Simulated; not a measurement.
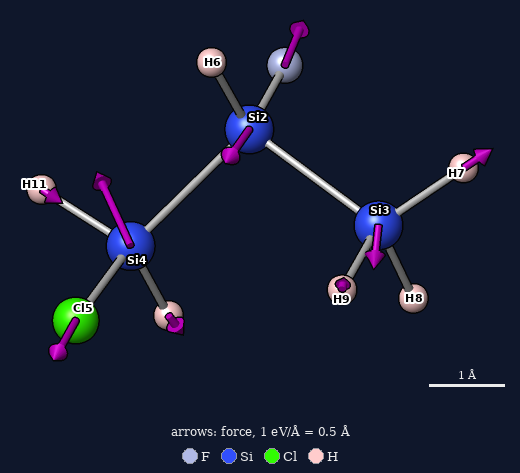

Starting geometry of Si3H6ClF (coarse preliminary run) with the computed forces as purple arrows. The picture is a ball-and-stick view, seen at a tilt.

The start comes from a force field.

These are results of an electronic-structure code, RKS PBE-D4/def2-SVP, not measurements.

Input
```yaml
crystal:
  periodic: [false, false, false]
  atoms:
    - {symbol: F, position_ang: [-2.201100, -0.732700, -0.567300]}
    - {symbol: Si, position_ang: [-1.044200, 0.248900, -0.091500]}
    - {symbol: Si, position_ang: [0.550300, 0.399500, -1.723300]}
    - {symbol: Si, position_ang: [0.114300, -0.653900, 1.707400]}
    - {symbol: Cl, position_ang: [1.473800, 0.597200, 2.433600]}
    - {symbol: H, position_ang: [-1.604100, 1.611900, 0.230100]}
    - {symbol: H, position_ang: [0.054800, 0.946900, -2.973700]}
    - {symbol: H, position_ang: [1.203300, -0.924100, -2.002300]}
    - {symbol: H, position_ang: [1.689000, 1.312600, -1.230400]}
    - {symbol: H, position_ang: [0.736700, -1.931000, 1.381000]}
    - {symbol: H, position_ang: [-0.907500, -0.932100, 2.856800]}
basis:
  gaussian: {orbitals: def2-SVP}
hamiltonian: {xc: pbe, dispersion: d4}
relax: {f_tol: 0.03, max_steps: 200}
```

Launched with:
```bash
dft run in.yaml --threads 4 --pin off --events-out ev --progress --plain --max-ram 10444MiB
```

### What follows when this structure is relaxed?

It isn't relaxed: the largest force vector, on Si4, is 2.88 eV/Å. The final displacements have little in common with the starting forces (cosine between the two patterns 0.13). The energy falls by 8.78 kcal/mol in 13 geometry steps. Largest force component: 2.6 eV/Å at the start, 0.011 eV/Å at the end. The forces were under the threshold at step 4 (counted from 0), but the run went on from there. The largest moves after the best rigid fit, 0.44 Å, are those of Cl5 and H10. By element the largest moves are Cl 0.44 Å, H 0.44 Å, Si 0.21 Å, F 0.12 Å. Near-neighbour distances that change, for instance: Si4–Cl5 1.985 → 2.100 Å, Si2–Si3 2.286 → 2.357 Å, F1–Si2 1.590 → 1.653 Å, Si4–H11 1.563 → 1.503 Å. Bond angles that change, for instance: Si2–Si4–Cl5 112.3° → 101.5°, Si2–Si4–H11 108.2° → 115.7°, Si3–Si2–Si4 103.3° → 108.6°.

Cost: the run behind this (11 atoms in its input) took 20 s on 4 threads of Arm Neoverse V1. The host was shared, so the time is rough. The program was a development build.
